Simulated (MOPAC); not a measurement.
# PM3 run of C2H4N2O2 (SMILES NC1(O)N=C1O)

Aim: the vertical ionisation energy of C2H4N2O2 at PM3, from 2 runs. 

The calculation is run with MOPAC 23.2.5.

6 further runs of the same task are left out: 1 that didn't finish, 5 set aside as unsound or not needed.

## (1) The structure to begin with

The species is C2H4N2O2 (10 atoms), meant as a singlet with charge 0. As SMILES, `NC1(O)N=C1O`. The shape was relaxed beforehand at PM3. This is one conformer, not always the lowest.

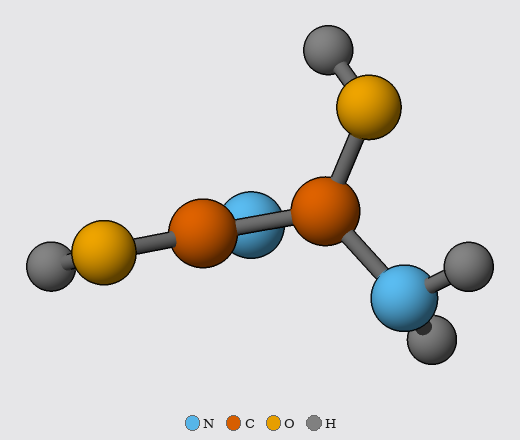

Viewed from a chosen angle; nitrogen blue, carbon orange, oxygen amber, hydrogen grey.

## (2) Vibrational wavenumbers at PM3

Input file mol.mop:

```
PM3 THERMO(298,398,100) FORCE AUX(PRECISION=9) THREADS=1
C2H4N2O2 charge 0

N      0.053724 +1    -1.458312 +1     0.759089 +1
C      0.339228 +1    -0.302072 +1    -0.072522 +1
O      1.696305 +1    -0.254042 +1    -0.336501 +1
N     -0.667413 +1     0.201647 +1    -1.089667 +1
C     -0.499297 +1     0.918495 +1    -0.006016 +1
O     -0.951346 +1     2.015115 +1     0.570950 +1
H     -0.542307 +1    -2.096721 +1     0.277533 +1
H      0.889995 +1    -1.916757 +1     1.054055 +1
H      1.861423 +1     0.347396 +1    -1.051310 +1
H     -1.636135 +1     2.387662 +1     0.020918 +1
```

On the command line:

```bash
$ mopac mol.mop
```

mol.out (excerpt; [...] marks lines left out):

```text
MOPAC v23.2.5
PM3 CALCULATION RESULTS
[...]
           Empirical Formula: C2 H4 N2 O2  =    10 atoms
      MOLECULAR POINT GROUP   :   C1
[...]
 DIPOLE           X         Y         Z       TOTAL
 POINT-CHG.    -0.301    -0.232    -0.909     0.985
 HYBRID         1.066     0.162     0.544     1.208
 SUM            0.766    -0.070    -0.365     0.851
          GRADIENT NORM =   0.14137
[...]
          ZERO POINT ENERGY      45.502 KCAL/MOL
[...]
 FREQUENCY            87.70         N  1 -- H  8         +46.9% (697.0%)      1.9%
[...]
 FREQUENCY           184.77         N  1 -- C  2         +32.4% (221.0%)      0.0%
[...]
 FREQUENCY          3395.09         N  1 -- H  8         +52.3% ( 74.8%)     97.1%
[...]
 FREQUENCY          3518.48         N  1 -- H  7         +52.9% ( 70.7%)     98.9%
[...]
 FREQUENCY          3841.33         O  6 -- H 10         +99.6% (100.0%)     99.9%
[...]
 FREQUENCY          3883.98         O  3 -- H  9         +99.6% (100.0%)    100.0%
[...]
   TEMP. (K)   PARTITION FUNCTION   H.O.F.    ENTHALPY  HEAT CAPACITY ENTROPY
                                   KCAL/MOL   CAL/MOLE    CAL/K/MOL  CAL/K/MOL
 298.00  VIB.     0.1977D+02                  2436.0494    16.6452    14.1045
         ROT.     0.1288D+06                   888.2803     2.9808    26.3623
         INT.     0.2546D+07                  3324.3297    19.6260    40.4668
         TRA.     0.7990D+27                  1480.4672     4.9680    39.3369
         TOT.                      -18.081    4804.7968    24.5940    79.8038
 298.00  VIB.     0.1977D+02                  2436.0494    16.6452    14.1045
         ROT.     0.1288D+06                   888.2803     2.9808    26.3623
[...]
           FORCE CONSTANT IN CARTESIAN COORDINATES (Millidynes/A)
    ATOM   CHEMICAL       X               Y               Z
   NUMBER   SYMBOL  FORCE CONSTANT  FORCE CONSTANT  FORCE CONSTANT
      1       N        8.017738        8.155430        6.015735
      2       C        9.448877       10.855772        3.415643
      3       O        9.391982        6.747831        0.918066
      4       N        1.725972        2.689883       12.942516
      5       C        4.206472        7.609998       15.855367
      6       O        3.274578        7.627884        7.401163
      7       H        1.490447        1.893263        4.602765
      8       H        1.586762        5.751400        0.655826
      9       H        7.957841        0.952189        0.515246
     10       H        2.233018        5.422366        1.702229
[...]
 * JOB ENDED NORMALLY *
[...]
```

Run time: 0.24 s. Hardware: 1 thread of Arm Neoverse N1, shared host.

## (3) The doublet cation: a single-point energy at PM3

Changes to mol.mop since step 2:

```diff
@@ -1,3 +1,3 @@
-PM3 THERMO(298,398,100) FORCE AUX(PRECISION=9) THREADS=1
-C2H4N2O2 charge 0
+PM3 DOUBLET 1SCF DISP CHARGE=1 AUX(PRECISION=6) THREADS=1
+
```

On the command line:

```bash
$ mopac mol.mop
```

mol.out (excerpt; [...] marks lines left out):

```text
MOPAC v23.2.5
PM3 CALCULATION RESULTS
[...]
           Empirical Formula: C2 H4 N2 O2  =    10 atoms
      MOLECULAR POINT GROUP   :   C1
[...]
     SCF FIELD WAS ACHIEVED
[...]
                              SUM =        198.19084 KCAL/MOL = FINAL HEAT OF FORMATION
          TOTAL ENERGY            =      -1198.89486 EV
          ELECTRONIC ENERGY       =      -4154.61412 EV
          CORE-CORE REPULSION     =       2955.71927 EV
          COSMO AREA              =        114.26 SQUARE ANGSTROMS
          COSMO VOLUME            =         97.60 CUBIC ANGSTROMS
          IONIZATION POTENTIAL    =         16.052974 EV
          ALPHA SOMO LUMO (EV)    =        -16.099 -5.487
          BETA  SOMO LUMO (EV)    =        -16.053 -8.900
          NO. OF ALPHA ELECTRONS  =         17
          NO. OF BETA  ELECTRONS  =         16
          MOLECULAR WEIGHT        =         88.0658         POINT GROUP:  C1
[...]
              NET ATOMIC CHARGES AND DIPOLE CONTRIBUTIONS
  ATOM NO.   TYPE          CHARGE      No. of ELECS.   s-Pop       p-Pop
    1          N           0.670672        4.3293     1.26143     3.06790
    2          C          -0.022122        4.0221     1.21104     2.81109
    3          O          -0.249529        6.2495     1.79469     4.45484
    4          N          -0.153174        5.1532     1.77572     3.37745
    5          C           0.136236        3.8638     1.22048     2.64329
    6          O          -0.091082        6.0911     1.77470     4.31638
    7          H           0.085323        0.9147     0.91468
    8          H           0.085681        0.9143     0.91432
    9          H           0.272443        0.7276     0.72756
   10          H           0.265552        0.7344     0.73445
 DIPOLE           X         Y         Z       TOTAL
 POINT-CHG.    -0.930    -3.848     2.686     4.784
 HYBRID         0.159     0.595    -0.109     0.626
 SUM           -0.771    -3.253     2.577     4.221
[...]
                    (S**2)  =    0.768913
[...]
 * JOB ENDED NORMALLY *
[...]
```

Wall time 0.04 s (1 thread of Arm Neoverse N1, shared host).

## (4) Summary of results

Level: PM3.

| quantity | value |
| --- | --- |
| run 2, PM3: heat of formation | -18.1 kcal/mol |
| run 2, PM3: lowest harmonic wavenumber | 88 cm⁻¹ |
| run 2, PM3: highest harmonic wavenumber | 3884 cm⁻¹ |
| run 2, PM3: zero-point energy | 190.4 kJ/mol |
| doublet cation: total energy | -44.05857 Eh |
| doublet cation: HOMO energy (over α and β) | -16.05 eV |
| doublet cation: LUMO energy (over α and β) | -8.90 eV |
| doublet cation: heat of formation | 198.2 kcal/mol |
| doublet cation: ⟨S²⟩ | 0.769 |
| vertical ionisation energy (to the doublet cation) | 9.378 eV |

What this shows: Removing an electron at fixed nuclei costs 9.38 eV (905 kJ/mol). All 24 modes (run 2, PM3) are real, so the shape is a minimum at this level.
